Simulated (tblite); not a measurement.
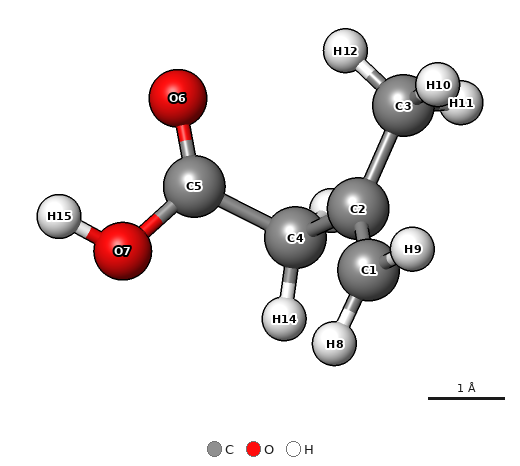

Figure 1. The structure as given in the input (ball-and-stick view, seen at a tilt; atoms are numbered from 1 in the order of the input).

**Molecular dynamics, with input and output: C5H8O2**

C5H8O2 (3-methyl-3-butenoic acid), SMILES C=C(C)CC(=O)O, computed with GFN2-xTB Langevin dynamics, gas phase (tblite 0.8.0).

## Input
```
{"job": {"dt": 1.5, "steps": 5000, "equilibration": 400, "friction": 0.005, "h_mass": 4.0, "temperature": 150, "xc": "GFN2-xTB", "basis": "xTB", "kind": "md"}, "charge": 0, "multiplicity": 1}
C     -1.002972     1.549130    -0.193489
C     -0.710016     0.259271    -0.181808
C     -1.498525    -0.765653     0.567583
C      0.498531    -0.282266    -0.912550
C      1.591107    -0.481915     0.110014
O      1.636408    -1.365510     0.923257
O      2.516433     0.481615     0.041347
H     -0.409389     2.265435    -0.735556
H     -1.854908     1.938854     0.336759
H     -2.257382    -0.299856     1.189814
H     -1.986292    -1.447278    -0.129216
H     -0.830834    -1.355167     1.194550
H      0.258229    -1.246165    -1.362343
H      0.845469     0.418919    -1.669219
H      3.186488     0.362545     0.733208
```

The first line tells a small driver script what to run in tblite; the rest is the geometry in Å.

Run as:
```bash
OMP_NUM_THREADS=1 python <driver script> task.json out
```

## Output
```
t/fs     T/K   E - E0/eV
     0.0    116.8    -0.0000
   337.5    156.9     0.2847
   675.0    119.6     0.2359
  1012.5    156.4     0.2182
  1350.0    116.5     0.3606
  1687.5    168.1     0.2899
  2025.0    120.9     0.2457
  2362.5    115.9     0.2562
  2700.0    168.1     0.2339
  3037.5    181.6     0.1914
  3375.0    201.1     0.1706
  3712.5    137.1     0.1971
  4050.0    141.8     0.4006
  4387.5    155.2     0.3274
  4725.0    132.5     0.3359
  5062.5    118.4     0.1855
  5400.0    149.7     0.1723
  5737.5    135.4     0.2945
  6075.0    167.9     0.3644
  6412.5    139.2     0.2214
  6750.0    144.0     0.2788
  7087.5    181.1     0.2736
  7425.0    124.9     0.2588
  7762.5    127.6     0.2878
  8100.0    202.2     0.3302
```

## Trajectory as extended XYZ (Å, eV, eV/Å), 15 of the 25 frames kept, from step=0 to step=5400
```
15
Properties=species:S:1:pos:R:3:forces:R:3 step=0 time_fs=0.0 energy=-623.19254 temperature=116.8
C    -1.0030    1.5491   -0.1935    0.0020   0.0000   0.0010
C    -0.7100    0.2593   -0.1818    0.0010   0.0010   0.0010
C    -1.4985   -0.7657    0.5676    0.0000   0.0020   0.0000
C     0.4985   -0.2823   -0.9126    0.0000   0.0010  -0.0020
C     1.5911   -0.4819    0.1100   -0.0010   0.0010   0.0020
O     1.6364   -1.3655    0.9233    0.0020  -0.0020   0.0000
O     2.5164    0.4816    0.0413    0.0000  -0.0020  -0.0010
H    -0.4094    2.2654   -0.7356    0.0000  -0.0020   0.0000
H    -1.8549    1.9389    0.3368   -0.0010  -0.0020  -0.0020
H    -2.2574   -0.2999    1.1898   -0.0030  -0.0010   0.0020
H    -1.9863   -1.4473   -0.1292   -0.0010   0.0000   0.0000
H    -0.8308   -1.3552    1.1945    0.0000   0.0000   0.0000
H     0.2582   -1.2462   -1.3623    0.0000   0.0000   0.0010
H     0.8455    0.4189   -1.6692    0.0010   0.0020   0.0000
H     3.1865    0.3625    0.7332    0.0000   0.0010  -0.0010
15
Properties=species:S:1:pos:R:3:forces:R:3 step=450 time_fs=675.0 energy=-622.95667 temperature=119.6
C    -1.1586    1.5675    1.4518   -0.1850   0.3020   0.3510
C    -0.7864    0.5286    0.7306   -0.2820  -0.1800  -0.1590
C    -1.3004   -0.8582    0.9913   -0.3970   0.0980   0.5790
C     0.1748    0.7489   -0.4107    0.6180  -0.5670   0.0070
C     1.4991    0.1928    0.1510   -0.8330  -0.7530   0.2880
O     1.5967   -0.9478    0.5524    0.2870   0.5920  -0.4910
O     2.4524    1.0921    0.3229    1.1100  -0.0110   0.4820
H    -0.7293    2.5453    1.3178   -0.1080   0.0680  -0.1470
H    -1.9155    1.4945    2.2138    0.1280  -0.0830   0.1620
H    -1.6304   -0.9496    2.0427    0.3090   0.0930  -0.4010
H    -2.1996   -1.0388    0.4059    0.1070  -0.1180  -0.3130
H    -0.5512   -1.6256    0.7978   -0.1110   0.2330  -0.1000
H    -0.1383    0.2107   -1.3159    0.1630  -0.1740   0.3570
H     0.2129    1.8013   -0.6682    0.3700   0.1320   0.1250
H     3.2468    0.7209    0.8256   -1.1750   0.3670  -0.7410
15
Properties=species:S:1:pos:R:3:forces:R:3 step=675 time_fs=1012.5 energy=-622.97433 temperature=156.4
C    -1.0252    1.7554    1.6622   -0.8020  -1.2570  -0.2980
C    -0.6372    0.7088    0.9375   -0.3360  -0.4290   1.0000
C    -1.3355   -0.6203    1.0431    1.4320   0.1090   0.4900
C     0.5567    0.7111    0.0616    0.4660  -0.1450  -0.0240
C     1.7758   -0.0666    0.5880   -1.1320   0.3320  -0.3580
O     1.7547   -1.1608    1.0662    0.0340  -0.3580   0.3480
O     2.8711    0.5935    0.2938    1.0400   0.3610  -0.1130
H    -0.5676    2.6898    1.5705    0.5420   1.0570   0.0490
H    -1.9213    1.6874    2.2783    0.4170   0.1100  -0.1530
H    -2.1845   -0.4807    1.6583   -0.8910  -0.2490   0.4900
H    -1.5955   -0.9392    0.0618   -0.3620  -0.4080  -0.6440
H    -0.6560   -1.3862    1.4928   -0.4740   0.6240  -0.3560
H     0.3332    0.1286   -0.8362   -0.1020   0.3270  -0.2780
H     0.8226    1.7435   -0.1585    0.3170  -0.1490  -0.2290
H     3.6773    0.0773    0.4843   -0.1490   0.0740   0.0770
15
Properties=species:S:1:pos:R:3:forces:R:3 step=1125 time_fs=1687.5 energy=-622.90263 temperature=168.1
C    -1.4607    0.9840    1.1432   -0.9910   1.9460   1.7580
C    -0.7466    0.1781    0.4219    1.4970   0.1430  -0.4510
C    -1.1256   -1.1756    0.0681   -0.9530  -1.7300  -1.3230
C     0.6408    0.5915   -0.0536   -0.7080  -0.0290   0.2520
C     1.7469   -0.1857    0.6401   -0.6640   0.0420  -0.2660
O     1.6618   -1.2030    1.2614   -0.5760  -0.6200   0.3240
O     2.9134    0.3811    0.4602    1.5690   0.5590  -0.1930
H    -1.0663    1.9551    1.4673   -0.0790  -0.3340  -0.3380
H    -2.4402    0.8204    1.5960    0.3460  -0.4090  -0.5240
H    -2.2068   -1.3231    0.0596   -0.1020   0.1320   0.4640
H    -0.8607   -1.4632   -0.9778    0.3790   0.2290   0.7660
H    -0.6900   -1.8845    0.7748    0.0880   0.0120  -0.2380
H     0.6624    0.3787   -1.1213    0.3760  -0.0400  -0.1240
H     0.7716    1.6715    0.0784    0.2490  -0.2560   0.0640
H     3.6311   -0.1673    0.8581   -0.4300   0.3570  -0.1720
15
Properties=species:S:1:pos:R:3:forces:R:3 step=1575 time_fs=2362.5 energy=-622.93631 temperature=115.9
C    -1.8968    0.6120   -0.2832   -0.4540   0.9040   0.1470
C    -1.0607   -0.3562   -0.5903    0.5960   0.8600   0.2910
C    -1.3865   -1.7652   -0.5804   -1.1030  -0.8210   1.1110
C     0.3742   -0.0408   -0.8989    0.0970   0.0300  -0.8550
C     1.3724   -0.6172    0.0837    0.0910  -0.4960  -0.6940
O     1.5572   -1.8023    0.2238   -0.0300   0.5370   0.4010
O     2.1066    0.3366    0.6326    0.1630   0.4600   0.4400
H    -1.5456    1.6527   -0.2278   -0.4400  -0.6030  -0.0870
H    -2.9542    0.4221   -0.0965    0.4740   0.1550   0.0200
H    -2.4239   -1.9306   -0.2781    0.1620  -0.0260   0.2760
H    -1.2885   -2.2204   -1.5090    0.2570  -0.6250  -1.9750
H    -0.6969   -2.3065    0.0488    0.0700  -0.1410   0.5060
H     0.6243   -0.5312   -1.8629   -0.0890   0.1820   0.3040
H     0.4563    1.0401   -1.0429    0.4030  -0.1510   0.3010
H     2.7937    0.0474    1.2603   -0.1950  -0.2650  -0.1860
15
Properties=species:S:1:pos:R:3:forces:R:3 step=2025 time_fs=3037.5 energy=-623.00115 temperature=181.6
C    -1.0527   -0.3878   -0.6476   -1.1680   0.7220  -0.0500
C     0.1139   -0.8260   -1.0446    1.3550  -0.4510   0.3700
C     0.2781   -2.2000   -1.6070    0.0920  -0.5720  -1.4090
C     1.3652    0.0536   -0.9027   -0.1390  -0.4080   0.0130
C     2.4441   -0.5418    0.0048   -0.9650  -0.7450  -0.3530
O     2.7337   -1.7152    0.0352    0.1270   0.4910  -0.0480
O     2.9855    0.3381    0.8393    0.0950   0.0020   0.0680
H    -1.1979    0.6095   -0.2445    0.0540  -0.2210  -0.0400
H    -1.9653   -0.9360   -0.8542    0.2250  -0.0070   0.2880
H    -0.6683   -2.7705   -1.6284    0.3410   0.4810   0.1430
H     0.6037   -2.1020   -2.6778   -0.1780  -0.0890   0.7590
H     1.0257   -2.8510   -1.1323   -0.1540   0.6450   0.1340
H     1.7974    0.1607   -1.9041    0.0480   0.0280   0.1100
H     1.0701    1.0370   -0.5280    0.1790  -0.1070  -0.0270
H     3.5885   -0.1549    1.4220    0.0870   0.2320   0.0410
15
Properties=species:S:1:pos:R:3:forces:R:3 step=2250 time_fs=3375.0 energy=-623.02189 temperature=201.1
C    -0.7704   -1.4811   -0.0375    0.5200   0.5400   0.1860
C     0.2296   -1.3547   -0.9090   -0.5230   0.0790   0.8510
C     0.4161   -2.2164   -2.1005    0.6460  -0.6260   0.6660
C     1.3038   -0.3411   -0.6936    0.3170   0.9970   0.5070
C     2.5829   -0.9774   -0.1780    0.1710  -0.5750  -0.2480
O     3.2404   -1.7826   -0.8006   -0.4190   0.4060   0.3470
O     2.9440   -0.5627    1.0334   -0.1570   0.0750   0.1890
H    -0.8754   -0.8034    0.8344    0.0460  -0.7480  -0.7670
H    -1.4736   -2.2758   -0.1764   -0.3680   0.0510   0.1480
H    -0.4304   -2.8656   -2.2324   -0.1830  -0.3640  -0.0850
H     0.5469   -1.6175   -2.9752    0.1320   0.3100  -0.5770
H     1.3435   -2.8069   -1.9294   -0.5610   0.2340  -0.3270
H     1.6359    0.0283   -1.6637   -0.2800   0.4610  -0.1050
H     0.9421    0.4876   -0.0107    0.6260  -0.8910  -0.7380
H     3.7369   -1.0336    1.3373    0.0330   0.0510  -0.0470
15
Properties=species:S:1:pos:R:3:forces:R:3 step=2700 time_fs=4050.0 energy=-622.79189 temperature=141.8
C    -0.5609   -1.9942   -0.3878   -1.1740  -1.4120  -0.0310
C     0.4238   -1.7739   -1.2250    0.0290  -0.4510  -0.7910
C     0.4464   -2.3435   -2.6298   -1.2790   2.0570   0.4990
C     1.4620   -0.7741   -0.8704    1.2160   1.0610  -0.5200
C     2.8398   -1.4037   -0.8088   -0.0510  -0.4730   0.3670
O     3.3988   -2.0819   -1.6264   -0.2400   0.0880  -0.0770
O     3.3780   -1.1283    0.3777    0.5790  -0.4630   0.7550
H    -0.5636   -1.4665    0.5295   -0.3030   0.1170   0.7140
H    -1.3590   -2.7648   -0.5607    0.9070   1.0440   0.1590
H    -0.2473   -3.1406   -2.7494   -0.6410  -0.5540   0.1100
H     0.0468   -1.4546   -3.1990    0.6150  -0.9940  -0.1170
H     1.3747   -2.6764   -2.9918    1.2380   0.0510  -0.2290
H     1.6231   -0.0532   -1.7044   -0.5770  -0.0460   0.4060
H     1.3075   -0.2322    0.0991   -0.0990  -0.5190  -0.9290
H     4.1511   -1.7019    0.5833   -0.2200   0.4930  -0.3160
15
Properties=species:S:1:pos:R:3:forces:R:3 step=3150 time_fs=4725.0 energy=-622.85662 temperature=132.5
C    -1.2329   -1.5291    0.9551   -0.6210  -1.2690   0.8920
C    -0.4359   -1.8808   -0.0265    1.1670  -0.5090  -0.0830
C    -0.3717   -3.2066   -0.7286    0.1200   0.1880  -0.8060
C     0.6864   -0.9376   -0.4145   -0.4170  -0.3170  -1.1890
C     2.1119   -1.3603   -0.0484   -1.0600  -1.3460  -1.5210
O     2.5438   -2.4873   -0.2010   -0.0520   1.2210   0.6880
O     2.8134   -0.2935    0.2724    0.2600   0.0880   0.6340
H    -1.1039   -0.5948    1.4576   -0.2440   0.1880   0.1510
H    -1.9029   -2.2878    1.3994    0.1100   0.8780  -0.4330
H    -1.1542   -3.9366   -0.5198   -0.0970   0.4680   0.1470
H    -0.3111   -3.0403   -1.8263   -0.2990  -0.0690   0.5570
H     0.5781   -3.6688   -0.4894    0.2290  -0.0830   0.2200
H     0.5896   -0.8306   -1.5198    0.5720  -0.0990   0.4110
H     0.5099    0.0391   -0.0188   -0.0380   0.6360   0.4430
H     3.6781   -0.5493    0.6171    0.3690   0.0240  -0.1130
15
Properties=species:S:1:pos:R:3:forces:R:3 step=3375 time_fs=5062.5 energy=-623.00699 temperature=118.4
C    -1.8947   -1.6238    0.4605    0.7770   2.3950   0.2370
C    -0.9547   -2.0581   -0.3493    0.2120   0.1860  -0.0470
C    -0.9714   -3.4232   -0.9367    1.1120   0.1950  -0.4200
C     0.2474   -1.2313   -0.7016    0.5900  -0.4140  -0.8760
C     1.3916   -1.6021    0.2382   -0.9990   0.7980  -0.7240
O     1.9770   -2.6345    0.3036    0.3200  -1.0520  -0.1180
O     1.6635   -0.5819    1.0275    0.4210   0.3380   0.7940
H    -1.9090   -0.5744    0.8716    0.1060  -1.3600  -0.4310
H    -2.6994   -2.2294    0.6782   -1.4720  -0.8850   0.5450
H    -1.8080   -3.9903   -0.5895   -0.5040  -0.2660  -0.1540
H    -0.9151   -3.3189   -2.0399   -0.2700  -0.3700   0.6080
H    -0.0541   -3.9278   -0.6036   -0.1430  -0.0230  -0.2110
H     0.5642   -1.4780   -1.7421   -0.1320   0.1310   0.5870
H     0.0529   -0.1641   -0.6433    0.0070   0.0170   0.1910
H     2.3457   -0.8754    1.6608   -0.0240   0.3090   0.0170
15
Properties=species:S:1:pos:R:3:forces:R:3 step=3825 time_fs=5737.5 energy=-622.89803 temperature=135.4
C    -1.9951   -1.5526   -1.1079   -0.8370  -0.0650   0.4570
C    -0.9701   -1.8096   -1.8873    0.2030   0.1230  -0.4730
C    -0.8532   -3.0561   -2.6642    0.0400  -0.1950  -2.1710
C     0.1072   -0.7816   -2.0908    0.6170   0.5480  -0.3540
C     1.0375   -0.8913   -0.9072    1.5140  -0.6200   0.0410
O     2.0430   -1.5928   -0.8839   -1.3340   0.6750  -0.3030
O     0.7325   -0.1684    0.1762    0.0760  -0.2500  -0.1210
H    -2.1954   -0.6505   -0.5528    0.4200   0.0740  -0.1200
H    -2.7655   -2.2897   -0.9915   -0.1720  -0.2280   0.0520
H    -1.6092   -3.7925   -2.4378    0.0460  -0.1780   0.4120
H    -0.9859   -2.8663   -3.7777   -0.1290   0.2580   1.0070
H     0.1467   -3.4655   -2.6732    0.2250  -0.2470   0.6330
H     0.7448   -0.9102   -3.0061   -0.7620  -0.1730   0.6900
H    -0.4015    0.1891   -2.1421    0.4350  -0.0130   0.2030
H     1.4202   -0.4053    0.8311   -0.3420   0.2920   0.0480
15
Properties=species:S:1:pos:R:3:forces:R:3 step=4275 time_fs=6412.5 energy=-622.97110 temperature=139.2
C    -2.8912   -1.5657   -2.3547    0.3860  -1.1530   0.0630
C    -1.6470   -1.6864   -2.8026    0.1450   0.8010  -0.2220
C    -1.1810   -2.6879   -3.8183   -1.0490  -0.0020   0.1350
C    -0.6346   -0.6130   -2.4682    0.6240   0.5410  -0.5730
C     0.6041   -1.1159   -1.7498   -1.7840   0.6750   0.3300
O     1.2087   -2.0985   -2.0336    0.9890  -0.3370   0.2220
O     0.8062   -0.3036   -0.6918    0.6220  -0.5730  -0.4430
H    -3.1520   -0.9095   -1.5524   -0.1530   0.3670  -0.1020
H    -3.6116   -2.3284   -2.6248   -0.0540   0.2410   0.0790
H    -1.8766   -3.5298   -3.8760    0.1920   0.0260   0.1770
H    -1.1945   -2.2312   -4.7951    0.1830   0.2540  -0.3820
H    -0.1886   -3.0248   -3.5987    0.3870  -0.1700   0.1490
H    -0.2056   -0.1565   -3.4015   -0.5630  -0.3620   0.4330
H    -1.0395    0.2068   -1.8599   -0.1320  -0.3110  -0.2070
H     1.6172   -0.5697   -0.2426    0.2070   0.0030   0.3400
15
Properties=species:S:1:pos:R:3:forces:R:3 step=4725 time_fs=7087.5 energy=-622.91890 temperature=181.1
C    -3.1417   -2.0111   -2.3242    1.0110  -0.2030   0.5360
C    -2.0448   -1.4181   -2.8065   -0.9210  -0.5720  -0.9810
C    -1.7281   -1.7388   -4.2558    0.4140   0.6450  -0.1010
C    -1.2792   -0.3507   -2.0848    0.5390  -0.4130   0.2070
C     0.0342   -0.9246   -1.5198    0.4540  -0.2050  -1.7620
O     1.0872   -1.0778   -2.0996   -0.7400   0.4050   0.1090
O    -0.1623   -1.3622   -0.3090   -0.5950  -0.2630   1.4170
H    -3.4880   -1.8761   -1.3142   -0.0320   0.2000   0.0390
H    -3.5679   -2.8573   -2.8357   -0.2540   0.2550  -0.1380
H    -2.1836   -2.6875   -4.5174    0.2440  -0.0800  -0.0600
H    -2.1657   -0.9854   -4.9305   -0.0230  -0.0640   0.3590
H    -0.6576   -1.7232   -4.4985   -0.2270  -0.2320   0.3700
H    -1.0788    0.4888   -2.7349    0.1270   0.1770  -0.1640
H    -1.8523   -0.0656   -1.2177   -0.2410   0.3440   0.2650
H     0.5935   -1.8291    0.0749    0.2440   0.0050  -0.0960
15
Properties=species:S:1:pos:R:3:forces:R:3 step=4950 time_fs=7425.0 energy=-622.93378 temperature=124.9
C    -2.6425   -2.7005   -2.8158    0.8990   1.4870   0.2650
C    -1.7694   -1.7217   -3.1523   -1.7560  -1.7720   0.9360
C    -1.4478   -1.3672   -4.5431    0.6170   0.6980   0.3830
C    -1.0660   -0.9344   -2.1011    0.7840   0.2150   0.4260
C     0.4408   -1.2795   -1.9905   -1.1140   0.6590   0.4660
O     1.3420   -0.9290   -2.6889    0.1580   0.0880  -0.9680
O     0.6575   -1.9100   -0.8544    0.0960  -0.8400   0.6240
H    -2.8973   -2.8764   -1.7821    0.1880  -0.0680   0.0140
H    -3.2212   -3.2686   -3.5028    0.0060  -0.1470  -0.5180
H    -1.7041   -2.1586   -5.1979   -0.3740  -0.4500  -0.7640
H    -1.9166   -0.4150   -4.8134    0.0380  -0.2740  -0.1250
H    -0.3745   -1.2320   -4.5352    0.3620   0.2030  -0.5090
H    -1.0781    0.1289   -2.4072   -0.2200  -0.3280   0.4440
H    -1.5012   -1.1439   -1.0939    0.2900   0.4580  -0.7950
H     1.5920   -2.1687   -0.7848    0.0260   0.0690   0.1210
15
Properties=species:S:1:pos:R:3:forces:R:3 step=5400 time_fs=8100.0 energy=-622.86238 temperature=202.2
C    -2.5446   -2.5445   -3.9912   -0.3520   0.1240   0.4380
C    -2.1166   -1.3361   -3.6584    1.1240   0.1170   0.6440
C    -1.8014   -0.1743   -4.5514    0.2850  -0.9190  -0.9670
C    -1.6824   -1.0114   -2.2185    0.7760  -0.7230  -1.5560
C    -0.1578   -1.3351   -2.1844   -1.9970  -0.8220   1.3990
O     0.7212   -0.5943   -2.4680    0.6880   0.4610  -0.4520
O     0.0048   -2.5717   -1.6689    0.0640   0.1990  -0.1190
H    -2.6897   -3.3000   -3.2081    0.0460   0.3640  -0.6000
H    -2.8869   -2.7726   -4.9876    0.1700  -0.1100   0.0550
H    -1.9580   -0.4693   -5.5963    0.5570  -0.0060   0.0690
H    -2.5485    0.5496   -4.3980   -0.8180   1.2450   0.4620
H    -0.8011    0.2871   -4.3823   -0.7530  -0.6460  -0.1120
H    -1.8236    0.0409   -2.1207    0.0100   0.6800   0.5080
H    -2.2927   -1.5892   -1.5474    0.2840  -0.1960   0.4900
H     0.9295   -2.8320   -1.5104   -0.0850   0.2310  -0.2590
```

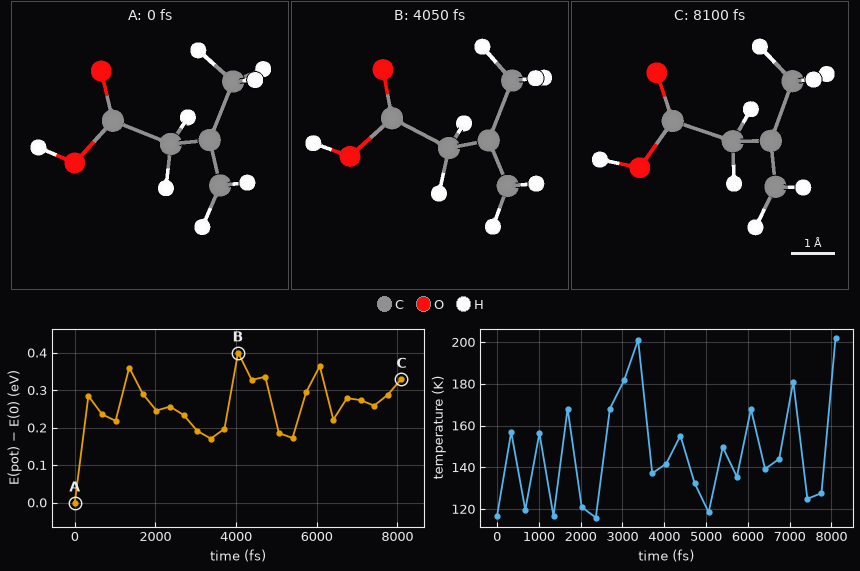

Figure 2. Frames of the molecular dynamics (ball-and-stick, seen at a tilt) above the curves, on which the letters mark them. The trajectory kept here has 25 frames over 8100 fs. The temperature starts at 117 K, ranges from 116 to 202 K and averages 148 K over the second half. The potential energy ends 0.330 eV above its first value. After an unweighted best fit of the last frame on the first, the root-mean-square displacement is 0.15 Å.

## Summary

| quantity | value |
| --- | --- |
| outcome | finished |
| mean temperature over the second half | 148 K |
| trajectory | 25 frames kept, 8100 fs |
| hardware | 1 CPU thread, shared host |
| wall time | 29 s |
| peak memory | 0.56 GiB |

Hardware: one thread of AMD EPYC 7B13. The machine was shared with other jobs.
